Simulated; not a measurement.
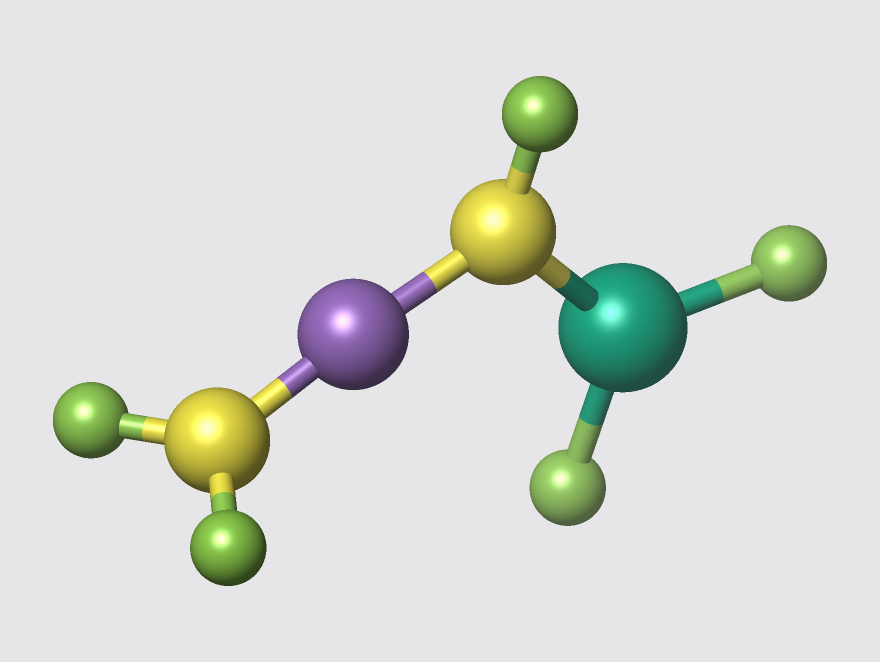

The picture shows a molecular structure as a ball-and-stick model. Colours: carbon yellow, boron purple, silicon teal, hydrogen green.

The computed structure is the end point of a PBE0-D4/def2-TZVP optimisation. No frequency run is at hand to confirm it as a minimum.

Count the atoms of each element.

C₂H₅BSi, 9 atoms: 2 carbon, 5 hydrogen, 1 boron and 1 silicon.

How many bonds of each kind are drawn?

3 C–H, 2 C–B, 2 Si–H, 1 C–Si. Sticks follow a distance rule.

The parts below concern this one geometry. Atoms keep their numbers from picture to picture.

## Geometry

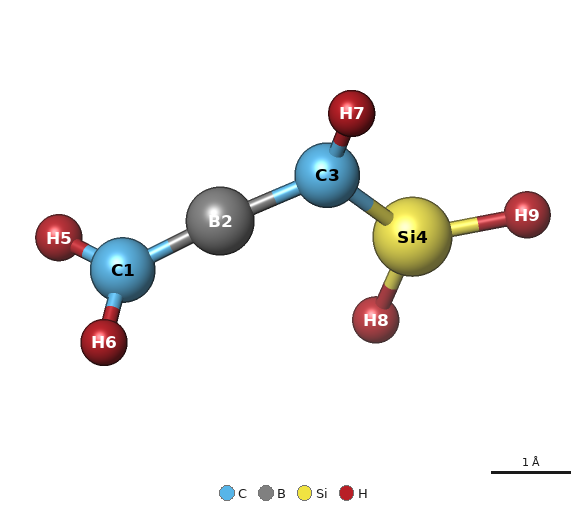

The atoms are numbered. No frequency run is at hand to confirm it as a minimum.

Estimate the angles B2–C1–H5, B2–C1–H6, C1–B2–C3, B2–C3–Si4, B2–C3–H7, Si4–C3–H7, C3–Si4–H8, C3–Si4–H9.

```json
{"angle": "B2–C1–H5", "degrees": "122.6"}
{"angle": "B2–C1–H6", "degrees": "122.4"}
{"angle": "C1–B2–C3", "degrees": "175.4"}
{"angle": "B2–C3–Si4", "degrees": "112.6"}
{"angle": "B2–C3–H7", "degrees": "124.4"}
{"angle": "Si4–C3–H7", "degrees": "122.9"}
{"angle": "C3–Si4–H8", "degrees": "121.1"}
{"angle": "C3–Si4–H9", "degrees": "124.7"}
```

## Electronic properties

No frequency run is at hand to confirm it as a minimum. Properties computed with RKS PBE0-D4/def2-TZVPP.

What is the HOMO–LUMO gap?

3.35 eV.

Give the HOMO energy (Kohn–Sham orbital) at this level.

−5.78 eV.

What is the dispersion correction?

−15.5 kJ/mol.

## Dipole moment

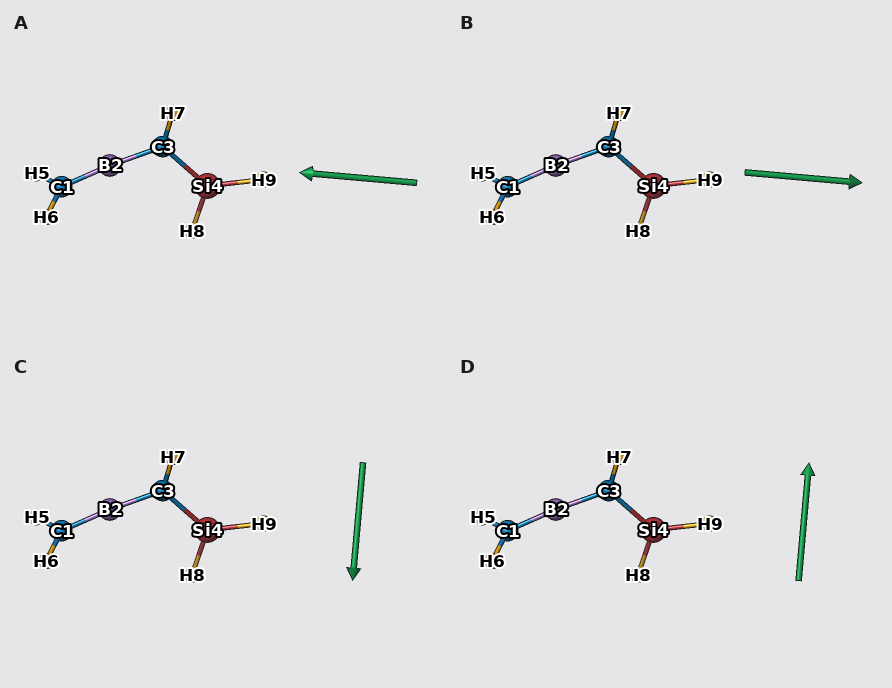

The same molecule four times, each with an arrow. No frequency run is at hand to confirm it as a minimum. Level of theory: RKS PBE0-D4/def2-TZVP.

Which arrow points along the dipole moment, from the negative to the positive end?

B. The dipole moment is 3.61 D; it points from the side of H5 to the side of H9 (the outermost atoms at the two ends).

## Charges

The questions are on Mulliken charges. No frequency run is at hand to confirm it as a minimum. Properties computed with RKS PBE0-D4/def2-TZVP.

List the Mulliken charges.

| atom | value (e) |
| --- | --- |
| C1 | −0.33 |
| B2 | −0.07 |
| C3 | −0.31 |
| Si4 | 0.24 |
| H5 | 0.14 |
| H6 | 0.14 |
| H7 | 0.15 |
| H8 | 0.04 |
| H9 | 0.01 |

Mulliken values depend strongly on the basis set and can even reverse the polarity of a bond.

Wall time of the runs with 9 atoms in the input: PBE0-D4/def2-TZVPP, 2.4 s; PBE0-D4/def2-TZVP, 43 s. They ran on 2 threads of Arm Neoverse V2. Launch command: `dft run in.yaml --threads 2 --pin off --events-out ev --progress --plain --max-ram 4352MiB`. The times give a sense of scale, and aren't a controlled comparison. The hosts were shared, and the program was a development build.
